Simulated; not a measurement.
**linear Sn chain: one bond drawn out**

Aim: how does the conductance of a linear Sn chain fall as one bond is opened?

Calculated with an electronic-structure code; DFT PBEsol, plane waves, PAW; relaxation of a chain's period, in the first sound run; inputs show where later runs differ.

## Step 1: Starting point

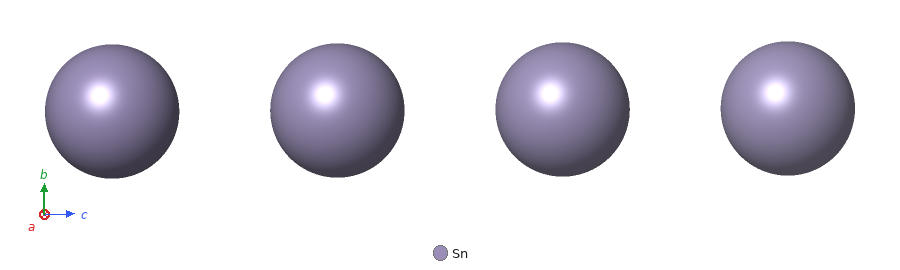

The cell as given, from the side, with the c axis across the page (tin purple). 1×1×3 cells are drawn. Some periodic images of atoms are drawn too.

The cell holds 1 atom: 1 Sn. Its edges and angles: a = 7.500 Å, b = 7.500 Å, c = 2.585 Å, α = 90.0°, β = 90.0°, γ = 90.0°. Vacuum lies along a and b. The structure's axis is c.

## Step 2: The relaxed wire

Band widths follow the bond lengths, so the chain is relaxed first. The atoms and the third cell vector are free; the box across stays fixed as vacuum. Moments are seeded so that a magnetic state can form if it lies lower. A Fermi-Dirac smearing is set since the result may be a metal. The pressure printed is a third of the stress's trace over the whole box, vacuum included; only the stress along the axis is relaxed.

File input.yaml:

```yaml
crystal:
  lattice:
    - [7.5, 0.0, 0.0]
    - [0.0, 7.5, 0.0]
    - [0.0, 0.0, 2.5854]
  atoms:
    - { symbol: Sn, position: [0.5, 0.5, 0.0], spin: 0.5 }
magnetization:
  spin_polarized: true
kpoints:
  mp_grid: { grid: [1, 1, 31] }
scf:
  occupations: { method: fermi_dirac, width: 0.05 }
hamiltonian:
  xc: pbesol
relax:
  cell: { fix: [a, b, alpha, beta, gamma] }
  max_steps: 60
```

Launch:

```bash
$ dft run input.yaml --threads 4 --pin off --max-ram 8192MiB --backend cpu --events-out ev --progress --plain --runs-dir out
```

Numbers of over 12 decimals in the logs are rounded to 6 here.

Log:

```text
Engine: dft, aarch64-unknown-linux-gnu
Pseudopotentials: kind: paw
Pseudopotential: Sn, paw, valence charge 14, recommended cutoff 420 eV (normal), Sn.paw
Functional definition: PBEsol
  exchange = pbesol_x
  correlation = pbesol_c
Crystal: 1 atoms, lattice volume = 145.429 Å³
Basis set: ecut = 420 eV, 2857 PW (Γ), exchange–correlation on 108×108×36 points (8 copies of the dense FFT grid, shifted against one another)
Bands: 12, of which v1, the nominal top of the filled ones, is band 7 counted from 1 (6 counted from 0)
Symmetry: 16 space group operations
Space group: P4/mmm (ITA 123), of the structure as read, at distance tolerance 5.3e-5 Å
Magnetic group: BNS 123.339 (UNI 999), of the structure as read, at distance tolerance 5.3e-5 Å
k-points: 16 of 31
Non-local potential: Sn, projectors of the file, l = 0: 2, l = 1: 2, l = 2: 2, l = 3: 2
PAW form: soft (Blöchl's): semilocal exchange-correlation on the pseudo side does not see the compensation charge
PAW frozen core: Sn, regenerated for the run's functional, and the local potential with it (the file was generated under x = pbe(κ = 0.804, μ = 0.219515), c = pbe(β = 0.066725))
PAW one-centre angular grid: Sn, 590 points (default); XC on 64 Gauss nodes
Initial density: superposition of atomic densities (neutral atoms: chi_scale 0, normalization atom)
Starting moments: Σ|m| = 0.5 μB on 1 of 1 site
Initial wavefunctions: pseudopotential atomic-orbital guess
Functional: x = pbesol(κ = 0.804, μ = 0.123457), c = pbesol(β = 0.046)
iter 1 solved again at ethr=1.34e-3 eV; its pass at ethr=3.10e-3 eV (dr2=1.87e-1 eV) is discarded
SCF iter   1: F=—  HF=-5948.206104 eV  |F-HF|=—  |Δ(HF+E_count)|=         —  Δρ=1.23e-2 (↑1.23e-2 ↓1.10e-2)  dr2=1.89e-1  dr2_m=1.57e-1  M=0.055 μB ∫|m|=0.055 μB  β_m=0.30  ethr=1.34e-3  ⟨swp⟩=1.0  Hψ=3453  notcnv=0
preconditioner: auto → none  [insulator: Δε(μ)=0.213 eV  Ē_g=9.006 eV  σ=0.050 eV  W_gap=0.52  n_scr=12 (ndim 8)  ℏωp=6.2 eV  f_vac=0.606  D(μ)=0.84/eV (n_scr^D=4)  ε∞_Penn≈1.5]
SCF iter   2: F=—  HF=-5948.170168 eV  |F-HF|=—  |Δ(HF+E_count)|=   3.59e-2  Δρ=8.42e-3 (↑8.42e-3 ↓7.81e-3)  dr2=6.58e-2  dr2_m=7.86e-2  M=0.046 μB ∫|m|=0.046 μB  β_m=0.30  ethr=1.34e-3  ⟨swp⟩=2.0  Hψ=481  notcnv=0
SCF iter   3: F=—  HF=-5948.152937 eV  |F-HF|=—  |Δ(HF+E_count)|=   1.72e-2  Δρ=5.59e-3 (↑5.31e-3 ↓5.59e-3)  dr2=8.41e-4  dr2_m=3.93e-2  M=0.038 μB ∫|m|=0.038 μB  β_m=0.30  ethr=4.70e-4  ⟨swp⟩=2.8  Hψ=708  notcnv=0
SCF iter   4: F=—  HF=-5948.156758 eV  |F-HF|=—  |Δ(HF+E_count)|=   3.82e-3  Δρ=3.91e-3 (↑3.78e-3 ↓3.91e-3)  dr2=1.60e-4  dr2_m=1.96e-2  M=0.032 μB ∫|m|=0.032 μB  β_m=0.30  ethr=6.01e-6  ⟨swp⟩=2.3  Hψ=699  notcnv=0
SCF iter   5: F=—  HF=-5948.158754 eV  |F-HF|=—  |Δ(HF+E_count)|=   2.00e-3  Δρ=2.73e-3 (↑2.70e-3 ↓2.73e-3)  dr2=2.85e-6  dr2_m=9.83e-3  M=0.026 μB ∫|m|=0.026 μB  β_m=0.30  ethr=1.15e-6  ⟨swp⟩=2.6  Hψ=544  notcnv=0
SCF iter   6: F=—  HF=-5948.159762 eV  |F-HF|=—  |Δ(HF+E_count)|=   1.01e-3  Δρ=1.92e-3 (↑1.92e-3 ↓1.92e-3)  dr2=2.60e-7  dr2_m=4.93e-3  M=0.022 μB ∫|m|=0.022 μB  β_m=0.30  ethr=2.04e-8  ⟨swp⟩=2.3  Hψ=614  notcnv=0
SCF iter   7: F=—  HF=-5948.160290 eV  |F-HF|=—  |Δ(HF+E_count)|=   5.28e-4  Δρ=1.36e-3 (↑1.36e-3 ↓1.36e-3)  dr2=2.28e-8  dr2_m=2.48e-3  M=0.018 μB ∫|m|=0.018 μB  β_m=0.30  ethr=1.86e-9  ⟨swp⟩=2.8  Hψ=664  notcnv=0
Mixer restart at iter 7: flushing history
spin-set hold released at iteration 7 (site moments contracting): the magnetisation degrees of freedom join the quasi-Newton model from the next iteration; the mixer history was flushed
SCF iter   8: F=—  HF=-5948.160571 eV  |F-HF|=—  |Δ(HF+E_count)|=   2.81e-4  Δρ=9.67e-4 (↑9.67e-4 ↓9.67e-4)  dr2=9.88e-9  dr2_m=1.25e-3  M=0.015 μB ∫|m|=0.015 μB  β_m=0.65  ethr=1.63e-10  ⟨swp⟩=3.5  Hψ=782  notcnv=0
SCF iter   9: F=—  HF=-5948.160915 eV  |F-HF|=—  |Δ(HF+E_count)|=   3.43e-4  Δρ=4.27e-5 (↑4.26e-5 ↓4.27e-5)  dr2=1.14e-9  dr2_m=2.43e-6  M=0.005 μB ∫|m|=0.005 μB  β_m=0.82  ethr=7.06e-11  ⟨swp⟩=4.0  Hψ=912  notcnv=0
SCF iter  10: F=—  HF=-5948.160926 eV  |F-HF|=—  |Δ(HF+E_count)|=   1.17e-5  Δρ=2.25e-5 (↑2.25e-5 ↓2.24e-5)  dr2=3.85e-10  dr2_m=6.74e-7  M=0.002 μB ∫|m|=0.003 μB  β_m=0.91  ethr=8.16e-12  ⟨swp⟩=5.2  Hψ=1252  notcnv=0
SCF iter  11: F=—  HF=-5948.160931 eV  |F-HF|=—  |Δ(HF+E_count)|=   4.23e-6  Δρ=1.54e-6 (↑1.50e-6 ↓1.54e-6)  dr2=3.26e-9  dr2_m=2.37e-9  M=0.000 μB ∫|m|=0.000 μB  β_m=0.95  ethr=2.75e-12  ⟨swp⟩=5.2  Hψ=1248  notcnv=0
SCF iter  12: F=—  HF=-5948.160931 eV  |F-HF|=—  |Δ(HF+E_count)|=   1.70e-8  Δρ=7.13e-7 (↑6.89e-7 ↓7.13e-7)  dr2=2.81e-9  dr2_m=4.84e-11  M=0.000 μB ∫|m|=0.000 μB  β_m=0.76  ethr=2.75e-12  ⟨swp⟩=4.0  Hψ=1012  notcnv=0
SCF iter  13: F=-5948.160931 eV  HF=-5948.160931 eV  |F-HF|=3.09e-11  |Δ(HF+E_count)|=   1.47e-9  Δρ=8.69e-8 (↑8.65e-8 ↓8.69e-8)  dr2=2.73e-13  dr2_m=9.96e-12  M=0.000 μB ∫|m|=0.000 μB  ethr=2.75e-12  ⟨swp⟩=3.0  Hψ=964  notcnv=0
WARN: the starting moments were not kept: the SCF closed with an absolute magnetisation of 5.6e-6 μB, where they sum to 0.5 μB in size (1 site). That is at most 0.1 of that sum. Measured as dr2_m measures the in/out step, that magnetisation stands 2.0e-12 eV from none, at or under the dr2_threshold of 1.0e-7 eV: it is no larger than a step whose dr2_m would equal this threshold. The system may hold no moment; this SC [...]
SCF 1 converged in 13 iterations: F = -5948.160931 eV  dr2 = 2.73e-13
  greatest PAW one-centre occupation: 0.992 electrons in one spin orbital (limit 2), on the Sn atom at site 0 (counted from 0), in its partial waves of l = 2
relax step   1: F+E_penalty+E_count = -5948.16093070 eV  Δ(F+E_penalty+E_count) = +0.000e0 eV  max|allowed force component| = 0.000e0 eV/Å  Δτ_max = 0.0000 Å  P = +1.104 GPa  Ω = 145.429 Å³  fix = [a, b, alpha, beta, gamma]  reactions: a +0.237, b +0.237 GPa  (13 SCF iters, dr2 threshold 1.00e-7 eV, accepted)
Crystal: 1 atoms, lattice volume = 152.373 Å³
Basis set: ecut = 420 eV, 3033 PW (Γ), exchange–correlation on 108×108×36 points (8 copies of the dense FFT grid, shifted against one another)
Initial density: handed on by an earlier stage of this run
Starting moments: Σ|m| = 0.5 μB on 1 of 1 site; this step starts from the density that it was given
Initial wavefunctions: those handed on with the density
iter 1 solved again at ethr=4.03e-5 eV; its pass at ethr=3.10e-3 eV (dr2=5.64e-3 eV) is discarded
SCF iter   1: F=—  HF=-5948.208148 eV  |F-HF|=—  |Δ(HF+E_count)|=         —  Δρ=8.61e-4 (↑8.23e-4 ↓8.61e-4)  dr2=5.89e-3  dr2_m=2.28e-4  M=-0.007 μB ∫|m|=0.008 μB  β_m=0.30  ethr=4.03e-5  ⟨swp⟩=1.7  Hψ=3326  notcnv=0
[...]
preconditioner: auto → LDOS  [metal: Δε(μ)=0.052 eV  Ē_g=8.393 eV  σ=0.050 eV  W_gap=0.25  n_scr=12 (ndim 8)  ℏωp=6.0 eV  f_vac=0.630  D(μ)=1.86/eV (n_scr^D=8)]
spin=Collinear: LDOS preconditioning applied to the charge; magnetization (m = ρ↑ − ρ↓) channel mixes plain (no charge-response kernel on spin).
SCF iter   2: F=—  HF=-5948.206895 eV  |F-HF|=—  |Δ(HF+E_count)|=   1.47e-6  Δρ=1.24e-5 (↑1.24e-5 ↓1.24e-5)  dr2=1.74e-7  dr2_m=2.14e-12  M=-0.000 μB ∫|m|=0.000 μB  β_m=0.56  ethr=2.80e-9  ⟨swp⟩=2.2  Hψ=576  notcnv=0
SCF iter   3: F=—  HF=-5948.206896 eV  |F-HF|=—  |Δ(HF+E_count)|=   3.33e-7  Δρ=1.90e-6 (↑1.90e-6 ↓1.90e-6)  dr2=3.05e-9  dr2_m=3.79e-13  M=-0.000 μB ∫|m|=0.000 μB  β_m=0.63  ethr=1.24e-9  ⟨swp⟩=2.4  Hψ=608  notcnv=0
SCF iter   4: F=—  HF=-5948.206896 eV  |F-HF|=—  |Δ(HF+E_count)|=   1.24e-8  Δρ=3.14e-7 (↑3.12e-7 ↓3.14e-7)  dr2=1.40e-10  dr2_m=6.82e-14  M=-0.000 μB ∫|m|=0.000 μB  β_m=0.76  ethr=2.18e-11  ⟨swp⟩=2.1  Hψ=458  notcnv=0
SCF iter   5: F=-5948.206896 eV  HF=-5948.206896 eV  |F-HF|=1.00e-11  |Δ(HF+E_count)|=   4.56e-9  Δρ=4.56e-8 (↑4.56e-8 ↓4.51e-8)  dr2=6.22e-12  dr2_m=1.04e-14  M=-0.000 μB ∫|m|=0.000 μB  ethr=1.00e-12  ⟨swp⟩=6.4  Hψ=1521  notcnv=0
the starting moments were not kept: the SCF closed with an absolute magnetisation of 5.8e-7 μB, where they sum to 0.5 μB in size (1 site). That is at most 0.1 of that sum. Measured as dr2_m measures the in/out step, that magnetisation stands 2.5e-14 eV from none, at or under the dr2_threshold of 1.0e-11 eV: it is no larger than a step whose dr2_m would equal this threshold.
SCF 3 converged in 5 iterations: F = -5948.206896 eV  dr2 = 6.22e-12
relax step   3: F+E_penalty+E_count = -5948.20689561 eV  Δ(F+E_penalty+E_count) = -4.060e-4 eV  max|allowed force component| = 0.000e0 eV/Å  Δτ_max = 0.0000 Å  P = +0.140 GPa  Ω = 152.373 Å³  fix = [a, b, alpha, beta, gamma]  reactions: a +0.236, b +0.236 GPa  stress off target by 5.28e-2 GPa on what of the cell is left free  SCF on the basis re-selected at this cell (its energy is not comparable with the rows above)  (5 SCF iters)
[...]
relax step   4: F+E_penalty+E_count = -5948.20694177 eV  Δ(F+E_penalty+E_count) = -4.616e-5 eV  max|allowed force component| = 0.000e0 eV/Å  Δτ_max = 0.0000 Å  P = +0.143 GPa  Ω = 152.246 Å³  energy of the carried Pulay correction = +7.750e-6 eV  fix = [a, b, alpha, beta, gamma]  reactions: a +0.237, b +0.237 GPa  (6 SCF iters, dr2 threshold 6.98e-9 eV, accepted)
[...]
relax step   5: F+E_penalty+E_count = -5948.20704281 eV  Δ(F+E_penalty+E_count) = -1.010e-4 eV  max|allowed force component| = 0.000e0 eV/Å  Δτ_max = 0.0000 Å  P = +0.164 GPa  Ω = 151.622 Å³  energy of the carried Pulay correction = +4.587e-5 eV  fix = [a, b, alpha, beta, gamma]  reactions: a +0.238, b +0.238 GPa  (7 SCF iters, accepted)
iter 1 solved again at ethr=6.19e-7 eV; its pass at ethr=3.10e-3 eV (dr2=8.66e-5 eV) is discarded
SCF iter   1: F=—  HF=-5948.206996 eV  |F-HF|=—  |Δ(HF+E_count)|=         —  Δρ=2.06e-6 (↑2.05e-6 ↓2.06e-6)  dr2=5.37e-9  dr2_m=8.76e-12  M=0.000 μB ∫|m|=0.000 μB  β_m=0.30  ethr=6.19e-7  ⟨swp⟩=3.4  Hψ=3706  notcnv=0
eigensolver tolerance schedule: the retry pair's looser diagonalisation over-reported the residual by 16135.66 of it (diagonalisation noise at an unbounded share of the residual, at the tolerance the schedule requests for it); recorded, not acted on — ethr = c·dr2/N_el stays at c = 1.0e-1
preconditioner: auto → LDOS  [metal: Δε(μ)=0.103 eV  Ē_g=8.434 eV  σ=0.050 eV  W_gap=0.46  n_scr=12 (ndim 8)  ℏωp=6.0 eV  f_vac=0.630  D(μ)=1.61/eV (n_scr^D=8)]
spin=Collinear: LDOS preconditioning applied to the charge; magnetization (m = ρ↑ − ρ↓) channel mixes plain (no charge-response kernel on spin).
SCF iter   2: F=—  HF=-5948.206996 eV  |F-HF|=—  |Δ(HF+E_count)|=   1.16e-7  Δρ=1.37e-6 (↑1.36e-6 ↓1.37e-6)  dr2=2.03e-9  dr2_m=6.72e-12  M=0.000 μB ∫|m|=0.000 μB  β_m=0.49  ethr=3.83e-11  ⟨swp⟩=3.1  Hψ=782  notcnv=0
SCF iter   3: F=—  HF=-5948.206996 eV  |F-HF|=—  |Δ(HF+E_count)|=   5.47e-9  Δρ=4.01e-7 (↑3.99e-7 ↓4.01e-7)  dr2=1.46e-10  dr2_m=3.30e-12  M=0.000 μB ∫|m|=0.000 μB  β_m=0.55  ethr=1.45e-11  ⟨swp⟩=2.2  Hψ=489  notcnv=0
SCF iter   4: F=-5948.206996 eV  HF=-5948.206996 eV  |F-HF|=2.09e-11  |Δ(HF+E_count)|=  6.53e-10  Δρ=7.39e-8 (↑6.99e-8 ↓7.39e-8)  dr2=9.02e-12  dr2_m=1.52e-12  M=0.000 μB ∫|m|=0.000 μB  ethr=1.00e-12  ⟨swp⟩=4.2  Hψ=1676  notcnv=0
the starting moments were not kept: the SCF closed with an absolute magnetisation of 7.5e-6 μB, where they sum to 0.5 μB in size (1 site). That is at most 0.1 of that sum. Measured as dr2_m measures the in/out step, that magnetisation stands 3.7e-12 eV from none, at or under the dr2_threshold of 1.0e-11 eV: it is no larger than a step whose dr2_m would equal this threshold.
SCF 6 converged in 4 iterations: F = -5948.206996 eV  dr2 = 9.02e-12
relax step   6: F+E_penalty+E_count = -5948.20699596 eV  Δ(F+E_penalty+E_count) = +4.686e-5 eV  max|allowed force component| = 0.000e0 eV/Å  Δτ_max = 0.0000 Å  P = +0.164 GPa  Ω = 151.622 Å³  fix = [a, b, alpha, beta, gamma]  reactions: a +0.238, b +0.238 GPa  stress off target by 1.75e-2 GPa on what of the cell is left free  SCF on the basis re-selected at this cell (its energy is not comparable with the rows above)  (4 SCF iters)
basis re-selected at this cell: Δ(F+E_penalty+E_count) = +4.686e-5 eV, ΔP = +0.000 GPa vs the last step (what re-selecting the basis moved, of the pressure what is left beyond the Pulay correction that the steps carried, after the strain that the cell walked since its last selection, with what the two solves' SCF thresholds leave and, on support functions, any second-order correction that the steps lacked; it is no measure of the basis error at this ecutwfc). This SCF's stress stands 1.75e-2 GPa from its target on what of the cell is left free (relax.cell.stress_tol is 5.00e-2 GPa) and its largest allowed force component is 0.00e0 eV/Å (relax.f_tol is 1.00e-2 eV/Å): [rest of the remark cut]
SCF converged after 4 iterations
Magnetization: 0.0000 μB (7.0000 up, 7.0000 down)
Absolute magnetization: 0.0000 μB (∫|ρ↑−ρ↓|, with the PAW one-centre terms)
Spin contamination: 0.0000 ħ² per cell (⟨S²⟩ above its minimum at these occupations)
Per-site moments (μB) at R_I (Å): [(2.1231957822335435e-6, 1.111891)]
Free energy (F): -5948.206996 eV
Harris-Foulkes:  -5948.206996 eV  (|F-HF|=2.09e-11)
Internal energy: -5948.194893 eV  (E = F + TS)
E sigma→0 (E₀):  -5948.200944 eV
Entropy (-TS):   -0.012103 eV (-12.103 meV/atom)
Fermi energy:    -1.783249 eV
--- Per-component energies (eV) ---
  E_band       = -252.623808
  E_kinetic    = 186.019016
  E_local      = -2519.578024  (includes V_loc(G=0)·N_el)
  E_nonlocal   = -30.767196
  E_hartree    = 1279.694288
  E_xc         = -377.941272
  E_vxc        = -94.992521  (∫ρ·V_xc dr)
  E_paw        = -4063.793755  (= ΣΔE_a)
  E_vpaw       = -352.693592  (= ΣTr[D̂ρ^β])
  E_aug_tail   = -0.000000  (compensation charges beyond the density's cutoff)
  E_ewald      = -422.112788
  E_core_change = 0.284840  (= ΣΔE_core)
  E_smearing   = -0.012103  (= −TS)
  E_closure    = 0.000000  (closes the sum)
  Σ components = -5948.206996   (vs F -5948.206996, Δ=0.00e0)
--- Forces (eV/Å), atoms counted from 1 ---
  atom   1  Sn     0.00000000     0.00000000     0.00000000
  max |Σ_I F_I| component: 0.00e0 eV/Å
--- Stress (GPa, compression-positive) ---
        0.237956       0.000000       0.000000
        0.000000       0.237956       0.000000
        0.000000       0.000000       0.017510
  P = ⅓ Tr σ = 0.1645 GPa (1.645 kbar)
--- Relaxed structure (4 steps of the walk, 4 accepted, 2 SCFs on fresh bases) ---
  F+E_penalty+E_count = -5948.20699596 eV   max|allowed force component| = 0.000e0 eV/Å   (the final SCF, on the basis selected at the relaxed cell)
  cell:  # Å, volume = 151.6215 Å³
    - [7.5, 0.0, 0.0]
    - [0.0, 7.5, 0.0]
    - [0.0, 0.0, 2.695494]
  atoms:
    - { symbol: Sn, position: [0.5, 0.5, 0.0] }
```

Wall time 7 s (4 threads of Arm Neoverse V1, shared host); peak memory 0.41 GiB.

Relaxation path:

| step | energy less that of the first step (eV) | largest force component (eV/Å) | pressure (GPa) | volume (Å³) |
| --- | --- | --- | --- | --- |
| 1 | 0.0000 | 0.0000 | 1.10 | 145.43 |
| 2 | -0.0456 | 0.0000 | 0.14 | 152.37 |
| 3* | -0.0460 | 0.0000 | 0.14 | 152.37 |
| 4 | -0.0460 | 0.0000 | 0.14 | 152.25 |
| 5 | -0.0461 | 0.0000 | 0.16 | 151.62 |
| 6* | -0.0461 | 0.0000 | 0.16 | 151.62 |

Relaxation steps marked * repeat the geometry before them on a plane-wave basis chosen anew for their cell, so energy and pressure can jump there.

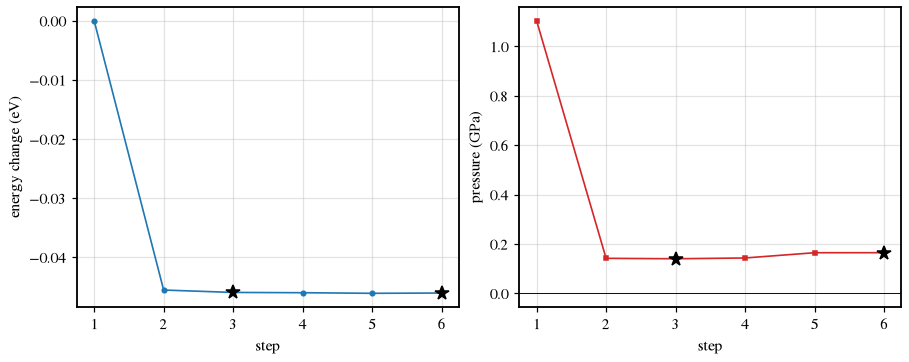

Energy and pressure along the relaxation. Stars mark steps on a basis chosen anew.

| cell as run | before | after | change |
| --- | --- | --- | --- |
| c (Å) | 2.585 | 2.695 | +4.3 % |

Final coordinates:

```xyz
1
Lattice="7.5000 0.0000 0.0000 0.0000 7.5000 0.0000 0.0000 0.0000 2.6955" Properties=species:S:1:pos:R:3
Sn    3.7500    3.7500    0.0000
```

This step gave:

* energy at zero smearing: -5948.2009 eV
* cell length along the wire: 2.695 Å

The cell's length comes to 2.695 Å with no moment.

(Continued in part 2 of 4.)

[Logs are printed without paths, hosts, clocks, repeated set-up lines and the standing remarks that a program may print on its own settings, such as how far it seeks lower states.]

[Hosts, paths, dates, database ids (printed as entryN), source tags and the programs' standing remarks are cut or masked in the printed files.]
